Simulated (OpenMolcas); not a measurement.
**Single-point calculation of SiHCl₂**

System: SiHCl₂, multiplicity 2, SMILES Cl[SiH]Cl.
Method: CASPT2/STO-3G (OpenMolcas 26.06).

The geometry comes from this level: PBE0-D4/def2-TZVP.

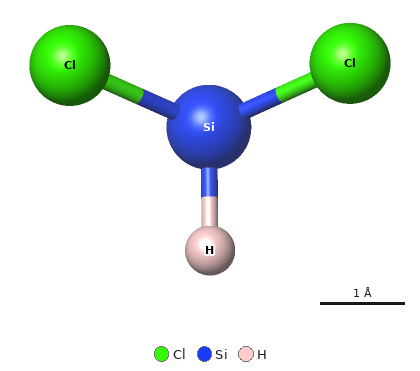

**Figure 1.** The structure (ball-and-stick view, seen at a tilt). Bond lengths as drawn: Cl–Si 2.05 Å and H–Si 1.49 Å.

### Results in brief

```tsv
quantity	value
outcome	converged
total energy	−1195.442239 hartree
CASSCF energy	−1195.413123 hartree
basis functions	28
hardware	1 thread of Intel Xeon @ 2.50GHz (Skylake/Cascade Lake), 32 GiB of memory available, shared host
wall time	2.6 s
peak memory	0.37 GiB
```

### Input
```
&GATEWAY
  BASLIB
  $CurrDir
  COORD
  mol.xyz
  BASIS
  STO-3G
  GROUP
  NoSym

&SEWARD

&RASSCF
  FILEORB
  $CurrDir/step2.RasOrb
  SPIN
  2
  NACTEL
  3 0 0
  INACTIVE
  23
  RAS2
  3
  ORBLISTING
  Nothing
  ORBAPPEAR
  Compact

&CASPT2
  IMAGINARY
  0.1
  FROZEN
  15
```

### File mol.xyz
```
4

Cl    -1.646600     0.177800     0.889400
Si     0.187600    -0.414200     0.200000
Cl     0.250900    -0.281300    -1.841700
H      1.208200     0.517700     0.752400
```

Launched with:
```bash
export MOLCAS_MEM=1860
pymolcas step3.inp > step3.log
```

### Output
```
--- Start Module: gateway ---

                                              &GATEWAY

                       available to each process: 1.9 GB of memory, 1 thread

 Basis Set     1 Label: CL.STO-3G
 Basis set is read from library:.
 basistype.tbl is not found

 Basis Set     2 Label: SI.STO-3G
 Basis set is read from library:.
 basistype.tbl is not found

 Basis Set     3 Label: CL.STO-3G
 Basis set is read from library:.
 basistype.tbl is not found

 Basis Set     4 Label: H.STO-3G
 Basis set is read from library:.
 basistype.tbl is not found

++    Symmetry information:
      ---------------------

                    Character Table for C1

                             E
                    a        1  x, y, xy, Rz, z, xz, Ry, yz, Rx, I
--

++    Basis set information:
      ----------------------

      Basis set label: CL.STO-3G.........

      Electronic valence basis set:
      ------------------
      Associated Effective Charge  17.000000 au
      Associated Actual Charge     17.000000 au
      Nuclear Model: Point charge

      Shell  nPrim  nBasis  Cartesian Spherical Contaminant
         s       9       3        X
         p       6       2        X

      Basis set label: SI.STO-3G.........

      Electronic valence basis set:
      ------------------
      Associated Effective Charge  14.000000 au
      Associated Actual Charge     14.000000 au
      Nuclear Model: Point charge

      Shell  nPrim  nBasis  Cartesian Spherical Contaminant
         s       9       3        X
         p       6       2        X

      Basis set label: CL.STO-3G.........

      Electronic valence basis set:
      ------------------
      Associated Effective Charge  17.000000 au
      Associated Actual Charge     17.000000 au
      Nuclear Model: Point charge

      Shell  nPrim  nBasis  Cartesian Spherical Contaminant
         s       9       3        X
         p       6       2        X

      Basis set label: H.STO-3G.........

      Electronic valence basis set:
      ------------------
      Associated Effective Charge   1.000000 au
      Associated Actual Charge      1.000000 au
      Nuclear Model: Point charge

      Shell  nPrim  nBasis  Cartesian Spherical Contaminant
         s       3       1        X
--

++    Molecular structure info:
      -------------------------

                    ************************************************
                    **** Cartesian Coordinates / bohr, angstrom ****
                    ************************************************

     Center  Label                x              y              z                     x              y              z
        1      CL1             -3.111623       0.335993       1.680722             -1.646600       0.177800       0.889400
        2      SI2              0.354513      -0.782725       0.377945              0.187600      -0.414200       0.200000
        3      CL3              0.474132      -0.531580      -3.480309              0.250900      -0.281300      -1.841700
        4      H4               2.283167       0.978311       1.421830              1.208200       0.517700       0.752400

                    ***************************************
                    *    InterNuclear Distances / bohr    *
                    ***************************************

               1 CL1           2 SI2           3 CL3           4 H4
    1 CL1      0.000000
    2 SI2      3.868185        0.000000
    3 CL3      6.344018        3.868269        0.000000
    4 H4       5.439059        2.812588        5.439057        0.000000

                    *******************************************
                    *    InterNuclear Distances / angstrom    *
                    *******************************************

               1 CL1           2 SI2           3 CL3           4 H4
    1 CL1      0.000000
    2 SI2      2.046955        0.000000
    3 CL3      3.357110        2.047000        0.000000
    4 H4       2.878226        1.488357        2.878225        0.000000
--

            Nuclear Potential Energy            179.83722311 au

--- Stop Module: gateway /rc=_RC_ALL_IS_WELL_ ---

--- Start Module: seward ---

                                              &SEWARD

                       available to each process: 1.9 GB of memory, 1 thread

               SEWARD will generate:
                  Multipole Moment integrals up to order  2
                  Kinetic Energy integrals
                  Nuclear Attraction integrals (point charge)
                  One-Electron Hamiltonian integrals
                  Velocity integrals
                  Orbital angular momentum around ( -0.8088  -0.2805  -0.5148 )
                  Velocity quadrupole around ( -0.8088  -0.2805  -0.5148 )
                  Two-Electron Repulsion integrals

                   Integrals are discarded if absolute value <: 1.00E-14
                   Integral cutoff threshold is set to       <: 1.00E-16

            Nuclear Potential Energy            179.83722311 au

      Basis set specifications :
      Symmetry species         a
      Basis functions           28

--- Stop Module: seward /rc=_RC_ALL_IS_WELL_ ---
--- Module seward spent 1 second ---

--- Start Module: rasscf ---

                                              &RASSCF

                       available to each process: 1.9 GB of memory, 1 thread

      Header of the ONEINT file:
      --------------------------

      OrdInt status: non-squared

      Cartesian coordinates in angstrom:
      -----------------------------------------------------
      No.  Label        X            Y            Z
      -----------------------------------------------------
       1   CL1       -1.64660000   0.17780000   0.88940000
       2   SI2        0.18760000  -0.41420000   0.20000000
       3   CL3        0.25090000  -0.28130000  -1.84170000
       4   H4         1.20820000   0.51770000   0.75240000
      -----------------------------------------------------
      Nuclear repulsion energy =  179.83722311

++    Wave function specifications:
      -----------------------------

      Number of closed shell electrons          46
      Number of electrons in active shells       3
      Max number of holes in RAS1 space          0
      Max nr of electrons in RAS3 space          0
      Number of inactive orbitals               23
      Number of active orbitals                  3
      Number of secondary orbitals               2
      Spin quantum number                      0.5
      State symmetry                             1
--

++    Orbital specifications:
      -----------------------

      Symmetry species                           1
                                                 a
      Frozen orbitals                            0
      Inactive orbitals                         23
      Active orbitals                            3
      RAS1 orbitals                              0
      RAS2 orbitals                              3
      RAS3 orbitals                              0
      Secondary orbitals                         2
      Deleted orbitals                           0
      Number of basis functions                 28
--

++    CI expansion specifications:
      ----------------------------

      Number of CSFs                             8
      Number of determinants                     9
      Number of root(s) required                 1
      Root chosen for geometry opt.              1
      CI root used                               1

      highest root included in the CI            1
      max. size of the explicit Hamiltonian      8
--

++    Optimization specifications:
      ----------------------------

      RASSCF algorithm: Conventional
      Maximum number of macro iterations       200
      Maximum number of SX iterations          100
      Threshold for RASSCF energy            1.000E-08
      Threshold for max MO rotation          1.000E-01
      Threshold for max BLB element          1.000E-04
      Level shift parameter                  5.000E-01
      Make Quasi-Newton update
--

      The MO-coefficients are taken from the file:
      step2.RasOrb
      Title: RASSCF average (pseudo-natural) orbitals

      Total molecular charge    0.00

      ************************************************************************************************************************
      *                                            Wave function control section                                             *
      ************************************************************************************************************************

                                         RASSCF iterations: Energy and convergence statistics
                                         ----------------------------------------------------

          iter iter root      energy       change     param      element    value   shift minimum  type update hh:mm:ss
 Nr of preliminary CI iterations:   1
      Total energies have been shifted. Add                -1000.00 au
        1   1    3    1  -195.41312315    0.00E+00  -6.51E-06   23  27 1  1.26E-06   0.20   0.00    SX    NO    0:00:00
        2   1    2    1  -195.41312315   -1.55E-11  -3.52E-06   23  27 1  5.20E-07   0.20   0.00    SX    NO    0:00:00
        3   1    2    1  -195.41312315   -3.41E-12  -2.35E-06   21  26 1  3.00E-07   0.20   0.00    SX    NO    0:00:00
        4   1    2    1  -195.41312315   -4.55E-13  -1.57E-06   21  26 1  2.10E-07   0.20   0.00    SX    NO    0:00:00
      Convergence after  4 iterations
        5   1    2    1  -195.41312315   -2.27E-13  -1.57E-06   21  26 1  1.45E-07   0.20   0.00    SX    NO    0:00:00

      ************************************************************************************************************************
                                                      Wave function printout:
                       occupation of active orbitals, and spin coupling of open shells (u,d: Spin up or down)
      ************************************************************************************************************************

      Note: transformation to natural orbitals
      has been made, which may change the order of the CSFs.

      printout of CI-coefficients larger than  0.05 for root  1
      energy=   -1195.413123
      conf/sym  111     Coeff  Weight
             1  2u0   0.99613 0.99227
             8  0u2   0.07778 0.00605

      Natural orbitals and occupation numbers for root  1
      sym 1:   1.985180   1.000507   0.014313

      ************************************************************************************************************************
      *                                                    Final results                                                     *
      ************************************************************************************************************************

++    Final optimization conditions:
      ------------------------------

      Average CI energy                           -1195.41312315
      RASSCF energy for state  1                  -1195.41312315
      Super-CI energy                                -0.00000000
      RASSCF energy change                           -0.00000000
      Max change in MO coefficients               1.477E-06
      Max non-diagonal density matrix element    -1.567E-06
      Maximum BLB matrix element                  1.453E-07
      (orbital pair  21,  26 in symmetry   1)
      Norm of electronic gradient            2.508E-07
--

      Final state energy(ies):
      ------------------------

::    RASSCF root number  1 Total energy:  -1195.41312315
      Von Neumann Entropy (Root   1) =  0.56154

      Mulliken population analysis for root number:  1
      -----------------------------------------------

++    Molecular charges:
      ------------------

      Mulliken charges per centre
      ---------------------------

                CL1     SI2     CL3     H4
      Total   17.3359 13.1975 17.3640  1.1025

      N-E     -0.3359  0.8025 -0.3640 -0.1025

      Total electronic charge=   49.000000

      Total            charge=   -0.000000
--

      Expectation values of various properties for root number:  1
      -----------------------------------------------------------

++    Molecular properties:
      ---------------------

      Charge (e):
                      =   -0.0000
      Dipole Moment (debye):
      Origin of the operator (angstrom)=   -0.4280   -0.1485   -0.2724
                   X=  2.1260E+00               Y= -1.2282E+00               Z=  1.9341E+00           Total=  3.1256E+00
      Quadrupole Moment (debye*angstrom):
      Origin of the operator (angstrom)=   -0.4280   -0.1485   -0.2724
                  XX= -3.6917E+01              XY= -5.7783E-03              XZ=  4.2647E+00              YY= -3.3884E+01
                  YZ= -1.5361E+00              ZZ= -4.0060E+01
      In traceless form (debye*angstrom)
                  XX=  5.4506E-02              XY= -8.6675E-03              XZ=  6.3971E+00              YY=  4.6049E+00
                  YZ= -2.3042E+00              ZZ= -4.6594E+00
--

      Mulliken spin population analysis for root number:  1
      ---------------------------------------------------

++    Molecular charges:
      ------------------

      Mulliken spin population per centre
      ---------------------------

                CL1     SI2     CL3     H4
      Total    0.0514  0.8418  0.0629  0.0439

      Total electronic spin=    1.000000
--

      Average orbitals are written to the RASORB file
      Natural orbitals for root   1 are written to the RASORB.1 file
      Spin density orbitals for root   1 are written to the SPDORB.1 file

--- Stop Module: rasscf /rc=_RC_ALL_IS_WELL_ ---

--- Start Module: caspt2 ---

                                              &CASPT2

                       available to each process: 1.9 GB of memory, 1 thread

 ###############################################################################
 ###    WARNING: User changed nr of frozen orbitals.                         ###
 ###############################################################################

++    Wave function specifications:
      -----------------------------

      Number of closed shell electrons          16
      Number of electrons in active shells       3
      Max number of holes in RAS1 space          0
      Max number of electrons in RAS3 space      0
      Number of inactive orbitals                8
      Number of active orbitals                  3
      Number of secondary orbitals               2
      Spin quantum number                      0.5
      State symmetry                             1
      Number of CSFs                             8
      Number of CASSCF root(s) available         1
      CASPT2 state passed to geometry opt.       1
      A file JOBMIX will be created
      This is a CASSCF or RASSCF reference function
--

++    Orbital specifications:
      -----------------------

      Symmetry species                           1
                                                 a
      Frozen orbitals                           15
      Inactive orbitals                          8
      Active orbitals                            3
      Secondary orbitals                         2
      Deleted orbitals                           0
      Number of basis functions                 28
--

++    CASPT2 specifications:
      ----------------------

      Type of calculation                        SS-CASPT2
      Fock operator                              state-specific
      IPEA shift                                 0.25
      Real shift                                 0.00
      Imaginary shift                            0.10
      The input orbitals will be transformed to quasi-canonical
--

--------------------------------------------------------------------------------
 Estimated memory requirements:
  POLY3 :                   250248
  RHS:                      251148
  SIGMA :                   251152
  PRPCTL:                        0
 Available workspace:    232490946

++ CASPT2 computation for group   1

********************************************************************************
 Multi-State initialization phase begins for group   1
--------------------------------------------------------------------------------
********************************************************************************
 Compute H0 matrices for state    1
--------------------------------------------------------------------------------
--------------------------------------------------------------------------------
 H0 matrices have been computed.

********************************************************************************
  CASPT2 EQUATION SOLUTION
--------------------------------------------------------------------------------

  Total nr of CASPT2 parameters:
   Before reduction:        1495
   After  reduction:        1166

 Variance of |WF0>:       0.0523873001

 The contributions to the second order correlation energy in atomic units.
-----------------------------------------------------------------------------------------------------------------------------
  IT.      VJTU        VJTI        ATVX        AIVX        VJAI        BVAT        BJAT        BJAI        TOTAL       RNORM
-----------------------------------------------------------------------------------------------------------------------------
   1    -0.001492   -0.001423   -0.000054   -0.003634   -0.005585   -0.000451   -0.002194   -0.014086   -0.028918    0.001469
   2    -0.001506   -0.001428   -0.000054   -0.003658   -0.005597   -0.000459   -0.002204   -0.014112   -0.029018    0.000108
   3    -0.001506   -0.001428   -0.000054   -0.003659   -0.005597   -0.000460   -0.002203   -0.014111   -0.029017    0.000013
   4    -0.001506   -0.001428   -0.000054   -0.003658   -0.005597   -0.000460   -0.002203   -0.014111   -0.029017    0.000001
-----------------------------------------------------------------------------------------------------------------------------

  FINAL CASPT2 RESULT:

      Reference energy:       -1195.4131231468
      E2 (Non-variational):      -0.0290167165
      Shift correction:          -0.0000994147
      E2 (Variational):          -0.0291161312
      Total energy:           -1195.4422392780
      Residual norm:              0.0000001227
      Reference weight:           0.98355

      Contributions to the CASPT2 correlation energy
      Active & Virtual Only:         -0.0005132628
      One Inactive Excited:          -0.0073676710
      Two Inactive Excited:          -0.0211357828

++ Denominators, etc.
--------------------------------------------------------------------------------------------------------------
 Report on small energy denominators, large coefficients, and large energy contributions.
CASE  SYMM ACTIVE-MIX  NON-ACTIVE INDICES          DENOMINATOR     RHS VALUE       COEFFICIENT     CONTRIBUTION
BJAIP    1  Se1.028 In1.018 Se1.028 In1.018         2.23667680      0.08279280     -0.03762520     -0.00311510
BJAIP    1  Se1.028 In1.018 Se1.028 In1.019         2.08999437      0.05623505     -0.02724486     -0.00153212
BJAIP    1  Se1.027 In1.019 Se1.027 In1.019         1.67198197      0.05146783     -0.03105480     -0.00159832
--

   (Skipping property calculation,
    use PROP keyword to activate)
--

  Total CASPT2 energies:
::    CASPT2 Root  1     Total energy:  -1195.44223928

  A NEW JOBIPH FILE NAMED 'JOBMIX' IS PREPARED.
********************************************************************************
--- Stop Module: caspt2 /rc=_RC_ALL_IS_WELL_ ---

.##################.
.# Happy landing! #.
.##################.

    Timing: Wall=2.25 User=1.72 System=0.51
```
